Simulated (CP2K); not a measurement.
**C3HFO (SMILES O=CC#CF), step by step**

Aim: a geometry optimisation (GFN2-xTB), then vibrational wavenumbers of C3HFO. 

The calculation is run with CP2K 2026.2.

3 further runs of the same task are left out: 1 that didn't finish, 2 set aside as unsound or not needed.

## (1) Starting point

C3HFO: 6 atoms, total charge 0, spin state singlet. SMILES: `O=CC#CF`. The shape is that of a GFN2-xTB optimisation. The run starts from this shape.

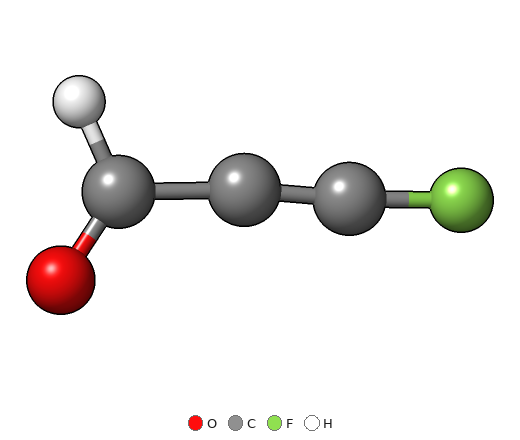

Viewed from a chosen angle; oxygen red, carbon grey, fluorine green, hydrogen white.

## (2) A geometry optimisation at GFN2-xTB (run 1)

molecule.pdb reads:

```
HETATM    1 O    MOL A   1       0.560  -1.519   1.269  1.00  0.00           O
HETATM    2 C    MOL A   1      -0.011  -0.492   1.032  1.00  0.00           C
HETATM    3 C    MOL A   1      -0.022   0.162  -0.242  1.00  0.00           C
HETATM    4 C    MOL A   1       0.033   0.620  -1.352  1.00  0.00           C
HETATM    5 F    MOL A   1       0.038   1.174  -2.501  1.00  0.00           F
HETATM    6 H    MOL A   1      -0.598   0.054   1.793  1.00  0.00           H
END
```

calc.inp reads:

```
&GLOBAL
   PROJECT calc
   RUN_TYPE GEO_OPT
   PRINT_LEVEL LOW
&END

&FORCE_EVAL
   METHOD Quickstep
   &DFT
      &QS
         METHOD XTB
         EPS_DEFAULT 1.0E-10
         &XTB
            GFN_TYPE TBLITE
            &TBLITE
               METHOD GFN2
            &END
            CHECK_ATOMIC_CHARGES F
         &END
      &END
      &POISSON
         PERIODIC NONE
         POISSON_SOLVER ANALYTIC
      &END
      ! self-consistent field
      &SCF
         SCF_GUESS ATOMIC
         EPS_SCF 1.0E-07
         MAX_SCF 150
         ADDED_MOS 2
         &DIAGONALIZATION
            ALGORITHM STANDARD
         &END
         &MIXING
            METHOD DIRECT_P_MIXING
            ALPHA 0.4
         &END
         &SMEAR ON
            METHOD FERMI_DIRAC
            ELECTRONIC_TEMPERATURE [K] 300
         &END
      &END
      &PRINT
         &MOMENTS
            PERIODIC F
            REFERENCE COM
            MAX_MOMENT 1
         &END
         &MULLIKEN OFF
         &END
         &HIRSHFELD OFF
         &END
      &END
   &END
   ! atoms, cell and kinds
   &SUBSYS
      ! box in angstrom
      &CELL
         ABC 11.2 12.7 14.3
         PERIODIC NONE
      &END
      &TOPOLOGY
         COORD_FILE_NAME molecule.pdb
         COORD_FILE_FORMAT PDB
         CONN_FILE_FORMAT OFF
         &CENTER_COORDINATES
         &END
      &END
   &END
&END

! ionic moves
&MOTION
   &GEO_OPT
      OPTIMIZER BFGS
      MAX_ITER 100
      MAX_FORCE 1.0E-04
      RMS_FORCE 6.7E-05
   &END
   ! extra output
   &PRINT
      &TRAJECTORY
         &EACH
            GEO_OPT 1
         &END
      &END
      &FORCES ON
         &EACH
            GEO_OPT 1
         &END
      &END
      &RESTART OFF
      &END
      &RESTART_HISTORY OFF
      &END
   &END
&END
```

Command:

```sh
$ OMP_NUM_THREADS=1 cp2k.psmp -i calc.inp > calc.out 2>&1
```

What it wrote:

```text
CP2K| version string:                                       CP2K version 2026.2
[...]
 GLOBAL| Method name                                                        CP2K
[...]
 GLOBAL| Run type                                                        GEO_OPT
[...]
                             - Atoms:                                          6
[...]
                             - Spherical basis functions:                     21
[...]
 Number of electrons:                                                         26
[...]
  *** SCF run converged in    15 steps ***
[...]
 ENERGY| Total FORCE_EVAL ( QS ) energy [hartree]            -15.615545274881057
[...]
 OPT| Step number                                                              0
[...]
 OPT| Total energy [hartree]                                      -15.6155452749
[...]
 OPT| Step number                                                              7
[...]
 OPT| Total energy [hartree]                                      -15.6155590591
[...]
 OPT| Step number                                                              8
[...]
 OPT| Total energy [hartree]                                      -15.6155591263
[...]
 ***                    GEOMETRY OPTIMIZATION COMPLETED                      ***
[...]
  *** SCF run converged in     1 steps ***
[...]
  Fermi energy:                                                -0.34264949037025
[...]
 TB_DIPOLE| Moment [Debye]         -0.91328205       1.44487515      -0.00185501
 TB_DIPOLE| Derivative [a.u.]       0.00000000       0.00000000       0.00000000
 ENERGY| Total FORCE_EVAL ( QS ) energy [hartree]            -15.615559126309538
[...]
```

It took 1.5 s on 1 thread of Intel Xeon Platinum 8259CL at 2.50GHz (Skylake/Cascade Lake), shared host; peak memory 0.19 GiB.

Step by step:

```tsv
step	energy from the first frame kept (eV)	largest force (eV/Å)
1	0.0000	0.0253
2	-0.0001	0.0473
3	-0.0001	0.0260
4	-0.0002	0.0153
5	-0.0002	0.0334
6	-0.0003	0.0272
7	-0.0003	0.0088
8	-0.0003	0.0027
9	-0.0003	0.0027
```

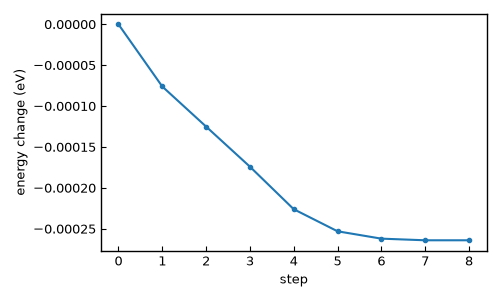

Energy along the run.

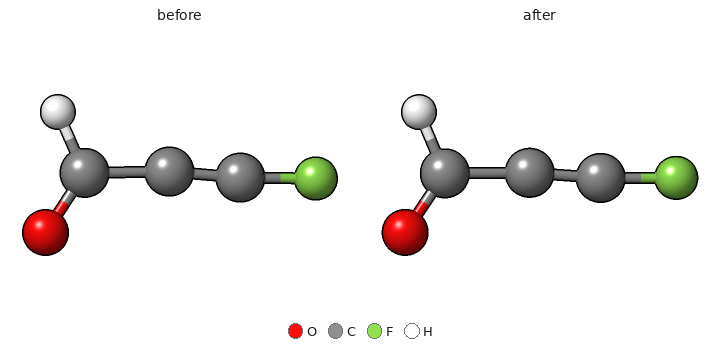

Before and after, at one scale.

After the run. Bond lengths: O1–C2 1.198 Å, C2–C3 1.432 Å, C3–C4 1.201 Å, C4–F5 1.276 Å, C2–H6 1.106 Å. Angles: O1–C2–C3 125.1°, C2–C3–C4 175.5°, C3–C4–F5 175.8°, O1–C2–H6 122.7°, C3–C2–H6 112.2°.

## (3) The harmonic vibrations at GFN2-xTB (run 2)

molecule.pdb reads:

```
HETATM    1 O    MOL A   1       6.178   5.002   8.787  1.00  0.00           O
HETATM    2 C    MOL A   1       5.609   6.026   8.534  1.00  0.00           C
HETATM    3 C    MOL A   1       5.602   6.670   7.255  1.00  0.00           C
HETATM    4 C    MOL A   1       5.652   7.141   6.151  1.00  0.00           C
HETATM    5 F    MOL A   1       5.651   7.709   5.009  1.00  0.00           F
HETATM    6 H    MOL A   1       5.022   6.585   9.287  1.00  0.00           H
END
```

qs.inp reads:

```
&GLOBAL
  PROJECT_NAME qs
  RUN_TYPE VIBRATIONAL_ANALYSIS
  PRINT_LEVEL LOW
&END
&FORCE_EVAL
  METHOD QS
  &DFT
    CHARGE 0
    MULTIPLICITY 1
    &QS
      METHOD XTB
      EPS_DEFAULT 1.0E-10
      &XTB
        GFN_TYPE TBLITE
        &TBLITE
          METHOD GFN2
        &END
        CHECK_ATOMIC_CHARGES F
      &END
    &END
    &POISSON
      PERIODIC NONE
      POISSON_SOLVER ANALYTIC
    &END
    &SCF
      SCF_GUESS ATOMIC
      EPS_SCF 1.0E-08
      MAX_SCF 150
      ADDED_MOS 2
      &DIAGONALIZATION
        ALGORITHM STANDARD
      &END
      &MIXING
        METHOD DIRECT_P_MIXING
        ALPHA 0.4
      &END
      &SMEAR ON
        METHOD FERMI_DIRAC
        ELECTRONIC_TEMPERATURE [K] 300
      &END
    &END
    &PRINT
      &MOMENTS
        PERIODIC F
        REFERENCE COM
        MAX_MOMENT 1
      &END
      &MULLIKEN OFF
      &END
      &HIRSHFELD OFF
      &END
    &END
  &END
  &SUBSYS
    &CELL
      ABC [angstrom] 11.2 12.7 14.3
      PERIODIC NONE
    &END
    &TOPOLOGY
      COORD_FILE_NAME molecule.pdb
      COORD_FILE_FORMAT PDB
      CONN_FILE_FORMAT OFF
      &CENTER_COORDINATES
      &END
    &END
  &END
&END
&VIBRATIONAL_ANALYSIS
  DX 0.005
  INTENSITIES T
  NPROC_REP 1
  &PRINT
    &PROGRAM_RUN_INFO ON
    &END
  &END
&END
```

Command:

```sh
$ OMP_NUM_THREADS=1 cp2k.psmp qs.inp > qs.out
```

What it wrote:

```text
CP2K| version string:                                       CP2K version 2026.2
[...]
 GLOBAL| Method name                                                        CP2K
[...]
 GLOBAL| Run type                                           VIBRATIONAL_ANALYSIS
[...]
                             - Atoms:                                          6
[...]
                             - Spherical basis functions:                     21
[...]
  Dipole moment [Debye]
    X=    0.00454998 Y=   -0.00061367 Z=   -0.01049704     Total=     0.01145717
 VIB|
[...]
 VIB|Frequency (cm^-1)  1.1781448871E+02    1.8892811204E+02    2.7896383929E+02
 VIB|IR int (KM/Mole)   2.1797937492E+00    7.8028391596E-01    2.2761039001E+00
[...]
 VIB|Frequency (cm^-1)  9.0158339588E+02    1.2696635893E+03    1.3522449569E+03
 VIB|IR int (KM/Mole)   5.4531908117E-01    7.3442268735E+01    1.3437313303E+01
[...]
 VIB|Frequency (cm^-1)  1.7543905318E+03    2.4113961046E+03    2.7776585230E+03
 VIB|IR int (KM/Mole)   3.2785056029E+02    4.5588076391E+02    7.9392853847E+01
[...]
```

Wall time 3.3 s (1 thread of Intel Xeon Platinum 8259CL at 2.50GHz (Skylake/Cascade Lake), shared host); peak memory 0.19 GiB.

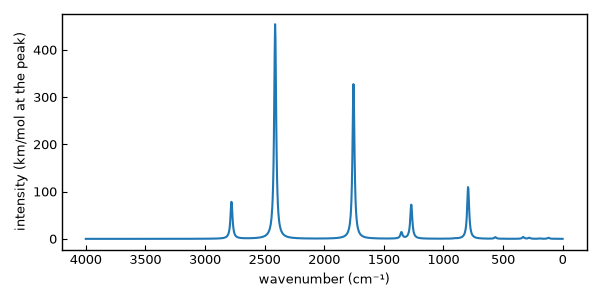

Harmonic infrared spectrum, unscaled, lines broadened by 10 cm⁻¹.

## (4) Results

| quantity | value |
| --- | --- |
| run 1, GFN2-xTB: total energy at the end | -15.61556 Eh |
| run 1, GFN2-xTB: dipole moment (from atomic charges alone) | 1.71 D |
| run 2, GFN2-xTB: lowest harmonic wavenumber | 118 cm⁻¹ |
| run 2, GFN2-xTB: highest harmonic wavenumber | 2778 cm⁻¹ |
| run 2, GFN2-xTB: zero-point energy | 76.2 kJ/mol |

**Reading.** The dipole (run 1, GFN2-xTB) comes from point charges on the atoms alone, without atomic dipoles, so it is partial. The optimisation (run 1, GFN2-xTB) took 8 steps and changed the energy by -0.000 eV. All 12 modes (run 2, GFN2-xTB) are real, so the shape is a minimum at this level.
